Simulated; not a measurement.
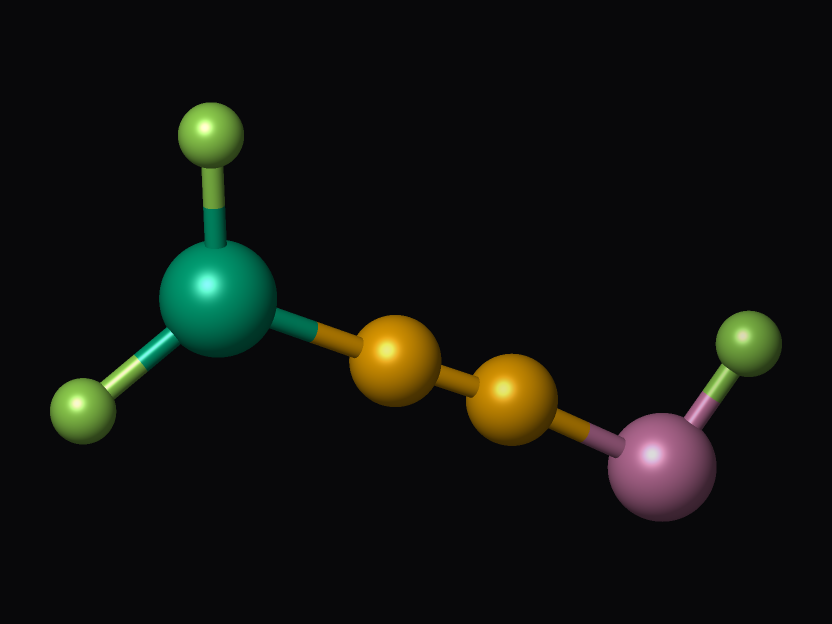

The picture comes from a calculation with the program.

Every bond is drawn as one stick, whatever its order. Colours: carbon orange, sulfur pink, aluminium teal, hydrogen green.

Identify the structure.

Formula C2H3AlS. All atoms lie on one plane. Coordination: 2 C linear; 1 S bent; 1 Al trigonal planar.

Run time: the run behind this (7 atoms in its input) took 23 s of wall time on 2 threads of Arm Neoverse V2. The host was shared, so the time is rough. The program was a development build.
